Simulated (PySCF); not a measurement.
# Run report: Er⁺, atomic calculation

System: Er⁺, configuration 1s2 2s2 2p6 3s2 3p6 3d10 4s2 4p6 4d10 4f11 5s2 5p6 6s1 7s1, multiplicity 6.
Method: unrestricted revPBE, cc-pVDZ-X2C, spin-free X2C-1e, Gaussian nucleus (PySCF).

**The input**
```python
from pyscf import gto, scf, dft, mp, cc
import basis_set_exchange as bse
mol = gto.M(atom="Er 0 0 0", charge=1, spin=5, symmetry="D2h",
            basis=gto.basis.parse(bse.get_basis("cc-pVDZ-X2C", elements=["Er"], fmt="nwchem")),
            nucmod="G")
mf = dft.UKS(mol, xc="PBE_R,PBE").sfx2c1e()
mf.irrep_nelec = {'Ag': (11, 9), 'B1g': (2, 2), 'B2g': (2, 2), 'B3g': (2, 2), 'Au': (1, 1), 'B1u': (6, 6), 'B2u': (6, 5), 'B3u': (6, 4)}
mf.kernel()
```

The script is an equivalent of what the driver set up; the driver started from orbitals of its own, so the log can be shorter than this script's would be, and it computed the properties (radii, ⟨L²⟩, response) afterwards. It held the occupations shell by shell, which the script's counts by irreducible representation don't always enforce.

Hardware: 1 CPU thread, shared host.

**The program's output (extracts)**
```
damping factor = 0
level_shift factor = 0
DIIS = <class 'pyscf.scf.diis.CDIIS'>
diis_start_cycle = 1
diis_space = 10
diis_damp = 0
SCF conv_tol = 1e-09
SCF conv_tol_grad = None
number electrons alpha = 36  beta = 31
XC functionals = PBE_R,PBE
    Y. Zhang and W. Yang.,  Phys. Rev. Lett. 80, 890 (1998)
    J. P. Perdew, K. Burke, and M. Ernzerhof.,  Phys. Rev. Lett. 77, 3865 (1996)
    J. P. Perdew, K. Burke, and M. Ernzerhof.,  Phys. Rev. Lett. 78, 1396 (1997)
cycle= 1 E= -13085.6223074925  delta_E= -0.00244  |g|= 0.439  |ddm|= 1.36
cycle= 2 E= -13085.5711853086  delta_E= 0.0511  |g|= 0.806  |ddm|= 0.625
cycle= 3 E= -13085.6420981937  delta_E= -0.0709  |g|= 0.0133  |ddm|= 0.474
cycle= 4 E= -13085.642122901  delta_E= -2.47e-05  |g|= 0.00109  |ddm|= 0.0554
cycle= 5 E= -13085.6421216153  delta_E= 1.29e-06  |g|= 0.000891  |ddm|= 0.0568
cycle= 6 E= -13085.6421194608  delta_E= 2.15e-06  |g|= 1.47e-05  |ddm|= 0.0252
cycle= 7 E= -13085.6421194609  delta_E= -6.91e-11  |g|= 8.1e-06  |ddm|= 0.000566
converged SCF energy = -13085.6421194609  <S^2> = 8.7505983  2S+1 = 6.0001994
```

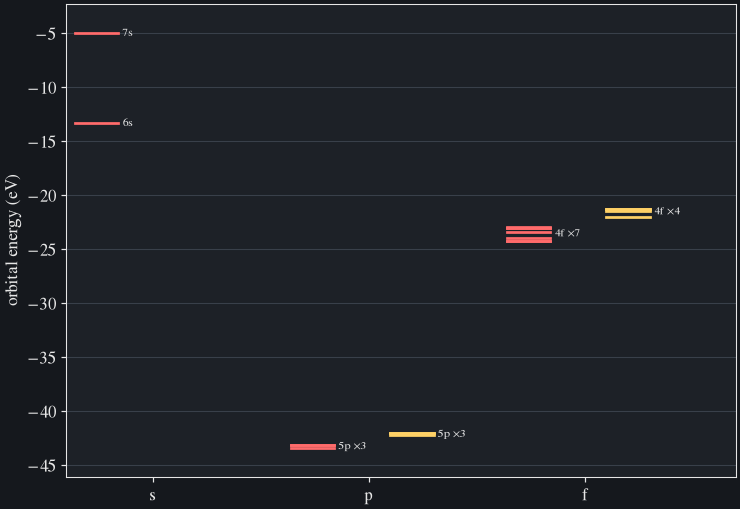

Orbital energies of the mean field, from the top down to −43.4 eV, by angular momentum, α spin at the left of each column and β at the right; ×n counts the orbitals under one label. Empty levels that the record names by l alone aren't drawn. The highest filled orbital is 7s α at −4.96 eV, the lowest empty one f β at −20.3 eV.

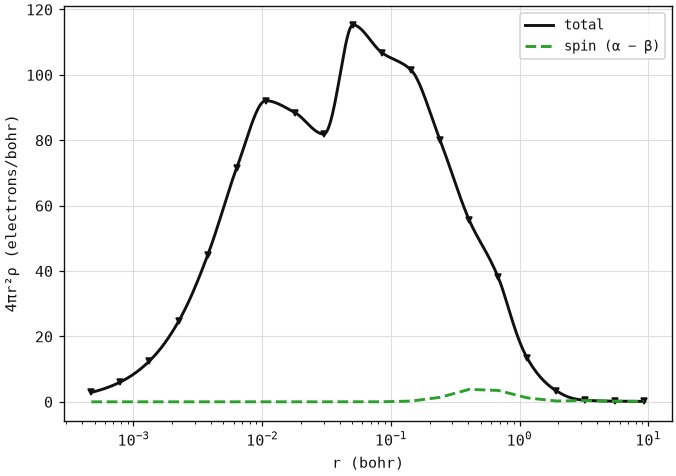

Spherically averaged radial density 4πr²ρ of the mean field and its spin part; markers are the stored points, which are sparse, and the line is a monotone interpolation between them. The largest stored value is 115 electrons/bohr at r = 0.051 bohr. Root-mean-square radii of the shells: 4d 0.628, 4f 0.874, 5s 1.31, 5p 1.54, 6s 3.67, 7s 7.70 bohr.

**Summary**

```
      quantity                    value
       outcome                converged
  total energy      −13085.6421 hartree
          ⟨S²⟩                    8.751
          ⟨L²⟩                    34.00
SCF iterations                        7
      CPU time  3.9 s (integrals apart)
```

**Notes**

The driver held the occupations shell by shell, and empty d and p levels lie below the filled 7s. The script shown fixes the counts by irreducible representation only, so by itself it can fall to another configuration. Radii and densities are those of the two-component orbitals, without the picture-change correction, so the innermost s shells come out slightly too small (about 1 % for 1s near Z = 40, more for heavier atoms). This is not the ground configuration of the species. ⟨L²⟩ departs from that of the intended term, so the determinant mixes terms.
